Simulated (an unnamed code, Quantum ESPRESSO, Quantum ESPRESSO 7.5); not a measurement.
## stanene, 1 layer in an electric field

How does stanene, 1 layer respond to a gate-like field without added charge?

Method: plane-wave DFT, PBE, GBRV ultrasoft pseudopotentials (geometry and cross-check by the unnamed code with PAW datasets; geometry under PBE), in Quantum ESPRESSO 7.5.

**1. The starting structure**

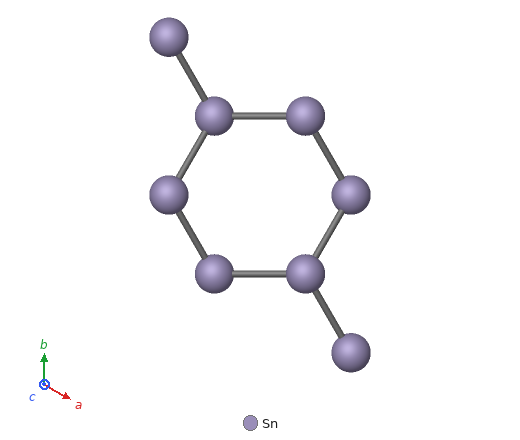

The cell as given, from above (tin purple). 2×2×1 cells are drawn.

The cell holds 2 atoms: 2 Sn. Its edges and angles: a = 4.670 Å, b = 4.670 Å, c = 17.850 Å, α = 90.0°, β = 90.0°, γ = 120.0°. It derives from Sn. Vacuum lies along c.

**2. Relaxation with the unnamed code**

A relaxation in the unnamed code fixes the structure of this slab for the runs on it.

input.yaml

```yaml
crystal:
  lattice:
    - [4.67, 0.0, 0.0]
    - [-2.335, 4.0443386357, 0.0]
    - [0.0, 0.0, 17.85]
  atoms:
    - { symbol: Sn, position: [0.6666666667, 0.3333333333, 0.4761904762] }
    - { symbol: Sn, position: [0.3333333333, 0.6666666667, 0.5238095238] }
kpoints:
  mp_grid: { grid: [6, 6, 1] }
hamiltonian:
  xc: pbe
scf:
  occupations: { method: fermi_dirac, width: 0.05 }
  convergence: { dr2_threshold: 1.0e-08 }
efield:
  axis: 3
  dipole_correction: true
  ramp_position: 0.97
  ramp_width: 0.04
relax:
  f_tol: 0.01
  cell: { fix: [c, alpha, beta] }
output:
  write_potential: true
  write_density: true
  volumetric_format: npy
```

Started as:

```sh
dft run input.yaml --threads 4 --pin off --max-ram 8192MiB --backend cpu --events-out ev --progress --plain --runs-dir out
```

Numbers of over 12 decimals in the logs are rounded to 6 here.

Output:

```text
Warning: relax.cell: scf.convergence.dr2_threshold = 1e-8 eV is looser than the 2e-10 eV advised for a relaxation that steers and ends on the stress (1e-10 eV for each atom of the cell: 2). What an SCF threshold leaves in a stress goes as its square root, and in the free energy as the threshold itself, and one threshold admits the most on a small cell: [figures from the program's tests cut] Set scf.convergence.dr2_threshold to 2e-10 eV or tighter. The threshold is an SCF's pass mark: one that does not reach it within its budget of iterations ends unconverged, or closes short of it on a stop that the run arms, and scf.convergence.dr2_threshold's page says what that costs each kind of run
Engine: dft, aarch64-unknown-linux-gnu
Pseudopotentials: kind: paw
Pseudopotential: Sn, paw, valence charge 14, recommended cutoff 420 eV (normal), Sn.paw
Functional definition: PBE
  parameter kappa = 0.804
  parameter beta = 0.066725
  exchange = pbe_x(kappa = kappa, mu = beta*pi^2/3)
  correlation = pbe_c(beta = beta)
Crystal: 2 atoms, lattice volume = 337.134 Å³
Basis set: ecut = 420 eV, 6581 PW (Γ), exchange–correlation on 64×64×240 points (8 copies of the dense FFT grid, shifted against one another)
Bands: 18, of which v1, the nominal top of the filled ones, is band 14 counted from 1 (13 counted from 0)
Symmetry: 6 space group operations
k-points: 7 of 36 (time reversal used)
Non-local potential: Sn, projectors of the file, l = 0: 2, l = 1: 2, l = 2: 2, l = 3: 2
PAW form: soft (Blöchl's): semilocal exchange-correlation on the pseudo side does not see the compensation charge
PAW one-centre angular grid: Sn, 590 points (default); XC on 64 Gauss nodes
Initial density: superposition of atomic densities (neutral atoms: chi_scale 0, normalization atom), corrected by the library's trained network
Initial wavefunctions: pseudopotential atomic-orbital guess
Functional: x = pbe(κ = 0.804, μ = 0.219515), c = pbe(β = 0.066725)
SCF iter   1: F=—  HF=-12047.520500 eV  |F-HF|=—  |Δ(HF+E_count)|=         —  Δρ=7.23e-4  dr2=5.57e-3  ethr=1.77e-3  p=0.000 e·Å  D=6.54e-5 V/Å  ΔV_dip=-0.00 eV  dr2_dipole=1.01e-7  V_vac-E_F(+/−)=4.43/4.43 eV  ⟨swp⟩=7.4  Hψ=742  notcnv=0
efield: sawtooth ramp at fractional position 0.9700 (set: `efield.ramp_position`, or a place that a band, a saddle search or an elastic batch's reference lends), width 0.0400; the density the first Hamiltonian is built on has a dipole p = 0.000 e·Å; the dipole correction subtracts the counter field D = 6.54e-5 V/Å, which shifts the + side's vacuum level by -0.00 eV against the − side's; the planar-averaged density in the ramp window peaks in size at 1.3e-5 e/Å³
preconditioner: auto → LDOS  [metal: Δε(μ)=0.284 eV  Ē_g=7.023 eV  σ=0.050 eV  W_gap=0.50  n_scr=40 (ndim 8)  ℏωp=5.7 eV  f_vac=0.715  D(μ)=1.13/eV (n_scr^D=4)  β→1.0]
SCF iter   2: F=—  HF=-12047.521341 eV  |F-HF|=—  |Δ(HF+E_count)|=   8.41e-4  Δρ=5.85e-4  dr2=1.38e-3  ethr=1.99e-5  p=-0.000 e·Å  D=-3.28e-5 V/Å  ΔV_dip=0.00 eV  dr2_dipole=5.85e-8  V_vac-E_F(+/−)=4.26/4.26 eV  ⟨swp⟩=2.6  Hψ=314  notcnv=0
SCF iter   3: F=—  HF=-12047.521221 eV  |F-HF|=—  |Δ(HF+E_count)|=   1.20e-4  Δρ=2.17e-4  dr2=2.48e-4  ethr=4.91e-6  p=-0.000 e·Å  D=-3.17e-6 V/Å  ΔV_dip=0.00 eV  dr2_dipole=3.81e-11  V_vac-E_F(+/−)=4.27/4.27 eV  ⟨swp⟩=2.0  Hψ=241  notcnv=0
SCF iter   4: F=—  HF=-12047.521161 eV  |F-HF|=—  |Δ(HF+E_count)|=   5.96e-5  Δρ=5.04e-5  dr2=2.07e-5  ethr=8.87e-7  p=0.000 e·Å  D=2.78e-6 V/Å  ΔV_dip=-0.00 eV  dr2_dipole=3.25e-10  V_vac-E_F(+/−)=4.26/4.26 eV  ⟨swp⟩=2.0  Hψ=212  notcnv=0
SCF iter   5: F=—  HF=-12047.521162 eV  |F-HF|=—  |Δ(HF+E_count)|=   9.85e-7  Δρ=1.16e-5  dr2=7.78e-7  ethr=7.38e-8  p=0.000 e·Å  D=8.94e-7 V/Å  ΔV_dip=-0.00 eV  dr2_dipole=3.57e-11  V_vac-E_F(+/−)=4.26/4.26 eV  ⟨swp⟩=3.0  Hψ=225  notcnv=0
SCF iter   6: F=—  HF=-12047.521178 eV  |F-HF|=—  |Δ(HF+E_count)|=   1.56e-5  Δρ=3.37e-6  dr2=4.05e-8  ethr=2.78e-9  p=-0.000 e·Å  D=-2.86e-7 V/Å  ΔV_dip=0.00 eV  dr2_dipole=8.50e-12  V_vac-E_F(+/−)=4.26/4.26 eV  ⟨swp⟩=2.0  Hψ=224  notcnv=0
SCF iter   7: F=-12047.521178 eV  HF=-12047.521178 eV  |F-HF|=5.73e-9  |Δ(HF+E_count)|=   1.46e-8  Δρ=6.12e-7  dr2=1.69e-9  ethr=3.57e-11  p=0.000 e·Å  D=9.30e-8 V/Å  ΔV_dip=-0.00 eV  dr2_dipole=7.95e-13  V_vac-E_F(+/−)=4.26/4.26 eV  ⟨swp⟩=9.1  Hψ=846  notcnv=0
SCF 1 converged in 7 iterations: F = -12047.521178 eV  dr2 = 1.69e-9
  greatest PAW one-centre occupation: 0.991 electrons in one spin orbital (limit 2), on the Sn atom at site 1 (counted from 0), in its partial waves of l = 2
relax step   1: F+E_penalty+E_count = -12047.52117774 eV  Δ(F+E_penalty+E_count) = +0.000e0 eV  max|allowed force component| = 1.915e-2 eV/Å  Δτ_max = 0.0000 Å  P = +0.031 GPa  Ω = 337.134 Å³  fix = [c, alpha, beta]  reactions: c +0.008 GPa  (7 SCF iters, accepted)
Crystal: 2 atoms, lattice volume = 337.705 Å³
Basis set: ecut = 420 eV, 6605 PW (Γ), exchange–correlation on 64×64×240 points (8 copies of the dense FFT grid, shifted against one another)
Initial density: handed on by an earlier stage of this run
Initial wavefunctions: those handed on with the density
iter 1 solved again at ethr=1.05e-7 eV; its pass at ethr=3.10e-3 eV (dr2=2.93e-5 eV) is discarded
SCF iter   1: F=—  HF=-12047.521245 eV  |F-HF|=—  |Δ(HF+E_count)|=         —  Δρ=9.90e-5  dr2=2.29e-5  ethr=1.05e-7  p=0.000 e·Å  D=9.40e-8 V/Å  ΔV_dip=-0.00 eV  dr2_dipole=1.01e-12  V_vac-E_F(+/−)=4.26/4.26 eV  ⟨swp⟩=3.1  Hψ=860  notcnv=0
efield: sawtooth ramp at fractional position 0.9700 (set: `efield.ramp_position`, or a place that a band, a saddle search or an elastic batch's reference lends), width 0.0400; the density the first Hamiltonian is built on has a dipole p = 0.000 e·Å; the dipole correction subtracts the counter field D = 9.40e-8 V/Å, which shifts the + side's vacuum level by -0.00 eV against the − side's; the planar-averaged density in the ramp window peaks in size at 2.1e-8 e/Å³
preconditioner: auto → LDOS  [insulator: Δε(μ)=0.271 eV  Ē_g=6.966 eV  σ=0.050 eV  W_gap=0.50  n_scr=40 (ndim 8)  ℏωp=5.7 eV  f_vac=0.715  D(μ)=1.14/eV (n_scr^D=4)  ε∞_Penn≈1.7  β→1.0]
SCF iter   2: F=—  HF=-12047.521243 eV  |F-HF|=—  |Δ(HF+E_count)|=   1.26e-6  Δρ=2.97e-5  dr2=3.31e-6  ethr=8.18e-8  p=-0.000 e·Å  D=-3.46e-7 V/Å  ΔV_dip=0.00 eV  dr2_dipole=1.00e-11  V_vac-E_F(+/−)=4.26/4.26 eV  ⟨swp⟩=2.0  Hψ=222  notcnv=0
[...]
SCF iter   3: F=—  HF=-12047.506811 eV  |F-HF|=—  |Δ(HF+E_count)|=   6.43e-5  Δρ=2.23e-4  dr2=1.86e-4  ethr=2.36e-6  p=-0.000 e·Å  D=-7.71e-7 V/Å  ΔV_dip=0.00 eV  dr2_dipole=2.51e-11  V_vac-E_F(+/−)=4.26/4.26 eV  ⟨swp⟩=2.0  Hψ=238  notcnv=0
SCF iter   4: F=—  HF=-12047.506761 eV  |F-HF|=—  |Δ(HF+E_count)|=   5.07e-5  Δρ=3.67e-5  dr2=7.33e-6  ethr=6.63e-7  p=-0.000 e·Å  D=-2.19e-7 V/Å  ΔV_dip=0.00 eV  dr2_dipole=1.62e-12  V_vac-E_F(+/−)=4.26/4.26 eV  ⟨swp⟩=2.0  Hψ=221  notcnv=0
SCF iter   5: F=—  HF=-12047.506768 eV  |F-HF|=—  |Δ(HF+E_count)|=   7.31e-6  Δρ=1.19e-5  dr2=5.54e-7  ethr=2.62e-8  p=-0.000 e·Å  D=-2.22e-8 V/Å  ΔV_dip=0.00 eV  dr2_dipole=5.85e-14  V_vac-E_F(+/−)=4.26/4.26 eV  ⟨swp⟩=2.1  Hψ=164  notcnv=0
SCF iter   6: F=—  HF=-12047.506768 eV  |F-HF|=—  |Δ(HF+E_count)|=   2.71e-7  Δρ=1.64e-6  dr2=1.11e-8  ethr=1.98e-9  p=0.000 e·Å  D=3.93e-8 V/Å  ΔV_dip=-0.00 eV  dr2_dipole=7.59e-14  V_vac-E_F(+/−)=4.26/4.26 eV  ⟨swp⟩=2.9  Hψ=223  notcnv=0
SCF iter   7: F=-12047.506768 eV  HF=-12047.506768 eV  |F-HF|=8.62e-10  |Δ(HF+E_count)|=   2.11e-8  Δρ=1.34e-7  dr2=7.58e-11  ethr=3.57e-11  p=-0.000 e·Å  D=-3.20e-8 V/Å  ΔV_dip=0.00 eV  dr2_dipole=3.16e-13  V_vac-E_F(+/−)=4.27/4.27 eV  ⟨swp⟩=8.4  Hψ=760  notcnv=0
SCF 3 converged in 7 iterations: F = -12047.506768 eV  dr2 = 7.58e-11
  greatest PAW one-centre occupation: 0.991 electrons in one spin orbital (limit 2), on the Sn atom at site 0 (counted from 0), in its partial waves of l = 2
relax step   3: F+E_penalty+E_count = -12047.50676827 eV  Δ(F+E_penalty+E_count) = +1.449e-2 eV  max|allowed force component| = 1.459e-1 eV/Å  Δτ_max = 0.0804 Å  P = -0.082 GPa  Ω = 351.135 Å³  energy of the carried Pulay correction = -4.213e-4 eV  fix = [c, alpha, beta]  (7 SCF iters, rejected (line search))
[...]
relax step   4: F+E_penalty+E_count = -12047.52124083 eV  Δ(F+E_penalty+E_count) = +1.395e-5 eV  max|allowed force component| = 1.393e-2 eV/Å  Δτ_max = 0.0071 Å  P = -0.003 GPa  Ω = 338.650 Å³  energy of the carried Pulay correction = -4.646e-5 eV  fix = [c, alpha, beta]  reactions: c +0.006 GPa  (7 SCF iters, accepted)
[...]
relax step   5: F+E_penalty+E_count = -12047.52131230 eV  Δ(F+E_penalty+E_count) = -7.147e-5 eV  max|allowed force component| = 7.367e-5 eV/Å  Δτ_max = 0.0032 Å  P = -0.001 GPa  Ω = 338.208 Å³  energy of the carried Pulay correction = -3.292e-5 eV  fix = [c, alpha, beta]  reactions: c +0.000 GPa  (5 SCF iters, accepted)
Initial wavefunctions: pseudopotential atomic-orbital guess (no wavefunctions were taken with the density)
iter 1 solved again at ethr=6.48e-8 eV; its pass at ethr=3.10e-3 eV (dr2=1.81e-5 eV) is discarded
SCF iter   1: F=—  HF=-12047.521324 eV  |F-HF|=—  |Δ(HF+E_count)|=         —  Δρ=9.97e-7  dr2=1.21e-9  ethr=6.48e-8  p=0.000 e·Å  D=3.86e-8 V/Å  ΔV_dip=-0.00 eV  dr2_dipole=1.02e-13  V_vac-E_F(+/−)=4.26/4.26 eV  ⟨swp⟩=4.1  Hψ=1148  notcnv=0
efield: sawtooth ramp at fractional position 0.9700 (set: `efield.ramp_position`, or a place that a band, a saddle search or an elastic batch's reference lends), width 0.0400; the density the first Hamiltonian is built on has a dipole p = 0.000 e·Å; the dipole correction subtracts the counter field D = 3.86e-8 V/Å, which shifts the + side's vacuum level by -0.00 eV against the − side's; the planar-averaged density in the ramp window peaks in size at 2.1e-8 e/Å³
eigensolver tolerance schedule: the retry pair's looser diagonalisation over-reported the residual by 14975.90 of it (diagonalisation noise at 0.46 of the residual, at the tolerance the schedule requests for it); recorded, not acted on — ethr = c·dr2/N_el stays at c = 1.0e-1
preconditioner: auto → LDOS  [metal: Δε(μ)=0.239 eV  Ē_g=6.968 eV  σ=0.050 eV  W_gap=0.49  n_scr=40 (ndim 8)  ℏωp=5.7 eV  f_vac=0.715  D(μ)=1.14/eV (n_scr^D=4)  β→1.0]
SCF iter   2: F=—  HF=-12047.521335 eV  |F-HF|=—  |Δ(HF+E_count)|=   1.10e-5  Δρ=5.03e-7  dr2=7.10e-10  ethr=4.32e-12  p=-0.000 e·Å  D=-7.04e-9 V/Å  ΔV_dip=0.00 eV  dr2_dipole=4.49e-14  V_vac-E_F(+/−)=4.26/4.26 eV  ⟨swp⟩=14.1  Hψ=1122  notcnv=0
SCF iter   3: F=-12047.521335 eV  HF=-12047.521335 eV  |F-HF|=5.24e-10  |Δ(HF+E_count)|=  3.67e-10  Δρ=1.33e-7  dr2=4.76e-11  ethr=2.54e-12  p=0.000 e·Å  D=1.39e-8 V/Å  ΔV_dip=-0.00 eV  dr2_dipole=2.28e-14  V_vac-E_F(+/−)=4.26/4.26 eV  ⟨swp⟩=5.1  Hψ=734  notcnv=0
SCF 6 converged in 3 iterations: F = -12047.521335 eV  dr2 = 4.76e-11
relax step   6: F+E_penalty+E_count = -12047.52133458 eV  Δ(F+E_penalty+E_count) = -2.228e-5 eV  max|allowed force component| = 5.782e-5 eV/Å  Δτ_max = 0.0000 Å  P = -0.001 GPa  Ω = 338.208 Å³  fix = [c, alpha, beta]  reactions: c -0.000 GPa  stress off target by 1.31e-3 GPa on what of the cell is left free  SCF on the basis re-selected at this cell (its energy is not comparable with the rows above)  (3 SCF iters)
basis re-selected at this cell: Δ(F+E_penalty+E_count) = -2.228e-5 eV, ΔP = -0.000 GPa vs the last step (what re-selecting the basis moved, of the pressure what is left beyond the Pulay correction that the steps carried, after the strain that the cell walked since its last selection, with what the two solves' SCF thresholds leave and, on support functions, any second-order correction that the steps lacked; it is no m [...]
SCF converged after 3 iterations
Free energy (F): -12047.521335 eV
Harris-Foulkes:  -12047.521335 eV  (|F-HF|=5.24e-10)
Internal energy: -12047.513235 eV  (E = F + TS)
E sigma→0 (E₀):  -12047.517285 eV
Entropy (-TS):   -0.008100 eV (-4.050 meV/atom)
Fermi energy:    -1.864103 eV
Dipole field:    D = 0.000000 V/Å  (p = 0.000000 e·Å, saw-weighted, corrected)
Work function:   Φ+ = 4.2574 eV   Φ− = 4.2574 eV
Levels:          The Fermi level and band energies are counted from a zero that moves with the ramp; work functions are not
--- Per-component energies (eV) ---
  E_band       = -507.820135
  E_kinetic    = 371.633325
  E_local      = -10548.770846  (includes V_loc(G=0)·N_el)
  E_nonlocal   = -64.668300
  E_hartree    = 5317.127748
  E_xc         = -763.074969
  E_vxc        = -189.237170  (∫ρ·V_xc dr)
  E_paw        = -8272.838484  (= ΣΔE_a)
  E_vpaw       = -711.032773  (= ΣTr[D̂ρ^β])
  E_aug_tail   = -0.000001  (compensation charges beyond the density's cutoff)
  E_efield     = 0.000000  (sawtooth field / dipole correction)
  E_vefield    = -0.000001  (∫n·V_field dr)
  E_ewald      = 1913.078292
  E_smearing   = -0.008100  (= −TS)
  E_closure    = 0.000000  (closes the sum)
  Σ components = -12047.521335   (vs F -12047.521335, Δ=0.00e0)
--- Forces (eV/Å), atoms counted from 1 ---
  atom   1  Sn    -0.00000000    -0.00000000    -0.00005795
  atom   2  Sn     0.00000000     0.00000000     0.00005770
  max |Σ_I F_I| component: 2.47e-7 eV/Å
--- Stress (GPa, compression-positive) ---
       -0.001310       0.000000      -0.000000
       -0.000000      -0.001310       0.000000
       -0.000000       0.000000      -0.000006
  P = ⅓ Tr σ = -0.0009 GPa (-0.009 kbar)
--- Band table (eV; the first three rows and the last of 7) ---
  k-point 0: bands = [... 10 lower, -11.0918, -5.0127, -2.1045, -2.1045, -1.6257, 0.1773, 1.3789, 1.3789]
  k-point 1: bands = [... 10 lower, -10.8574, -5.4936, -3.3036, -2.5153, -0.3293, 0.1527, 1.4400, 2.1359]
  k-point 2: bands = [... 10 lower, -10.1916, -6.9840, -3.2100, -3.0952, -0.7795, -0.0757, 2.1921, 3.1646]
  k-point 6: bands = [... 10 lower, -8.7485, -8.7485, -4.5804, -1.8645, -1.8645, 1.9014, 2.9850, 2.9850]
--- Relaxed structure (5 steps of the walk, 4 accepted, 1 SCFs on fresh bases) ---
  F+E_penalty+E_count = -12047.52133458 eV   max|allowed force component| = 5.782e-5 eV/Å   (the final SCF, on the basis selected at the relaxed cell)
  cell:  # Å, volume = 338.2077 Å³
    - [4.677430, 0, 0]
    - [-2.338715, 4.050773, 0]
    - [0, 0, 17.85]
  atoms:
    - { symbol: Sn, position: [0.666667, 0.333333, 0.476101] }
    - { symbol: Sn, position: [0.333333, 0.666667, 0.523899] }
```

Elapsed: 6.7 s, on 4 threads of Arm Neoverse V1, shared host; peak memory 0.53 GiB; 23 s of CPU time.

The steps of the relaxation:

| step | energy less that of the first step (eV) | largest force component (eV/Å) | pressure (GPa) | volume (Å³) |
| --- | --- | --- | --- | --- |
| 1 | 0.0000 | 0.0192 | 0.03 | 337.13 |
| 2 | -0.0001 | 0.0174 | 0.00 | 337.71 |
| 3 | 0.0144 | 0.1459 | -0.08 | 351.14 |
| 4 | -0.0001 | 0.0139 | 0.00 | 338.65 |
| 5 | -0.0001 | 0.0001 | 0.00 | 338.21 |
| 6* | -0.0002 | 0.0001 | 0.00 | 338.21 |

Relaxation steps marked * repeat the geometry before them on a plane-wave basis chosen anew for their cell, so energy and pressure can jump there. Relaxation step 3 was tried and not accepted.

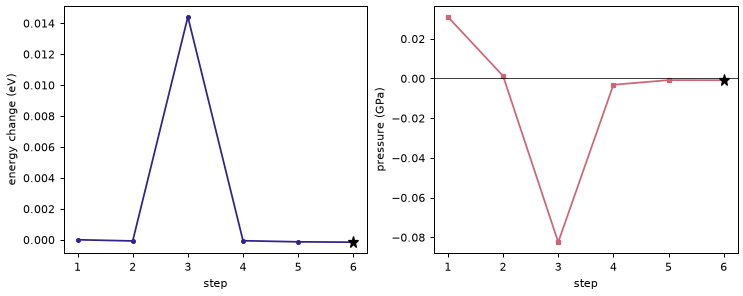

Energy and pressure along the relaxation. Stars mark steps on a basis chosen anew.

| cell as run | before | after | change |
| --- | --- | --- | --- |
| a (Å) | 4.670 | 4.677 | +0.2 % |
| b (Å) | 4.670 | 4.677 | +0.2 % |

The relaxed structure:

```cif
data_structure
_symmetry_space_group_name_H-M 'P 1'
_symmetry_Int_Tables_number 1
_cell_length_a 4.6774
_cell_length_b 4.6774
_cell_length_c 17.8500
_cell_angle_alpha 90.000
_cell_angle_beta 90.000
_cell_angle_gamma 120.000
_cell_volume 338.21
loop_
_atom_site_label
_atom_site_type_symbol
_atom_site_fract_x
_atom_site_fract_y
_atom_site_fract_z
_atom_site_occupancy
Sn1 Sn 0.66667 0.33333 0.47610 1
Sn2 Sn 0.33333 0.66667 0.52390 1
```

Read from the output:

- free energy: -12047.5213 eV
- energy at zero smearing: -12047.5173 eV
- smearing term TS: 0.008100 eV
- Fermi energy: -1.864 eV
- gap by band count: 2.01e-7 eV
- symmetry operations: 6
- work function of the upper face: 4.257 eV
- work function of the lower face: 4.257 eV
- dipole along the normal: 3.18e-7 e·Å

(Continued in part 2 of 5.)

[Logs are printed without paths, hosts, clocks, repeated set-up lines and the standing remarks that a program may print on its own settings, such as how far it seeks lower states.]

[Hosts, paths, dates, database ids (printed as entryN), source tags and the programs' standing remarks are cut or masked in the printed files.]

[Maps of the electrostatic potential energy from the unnamed code leave out the sawtooth potential of an applied field or a dipole correction, so their vacuum need not be flat; planar profiles and work functions include it.]
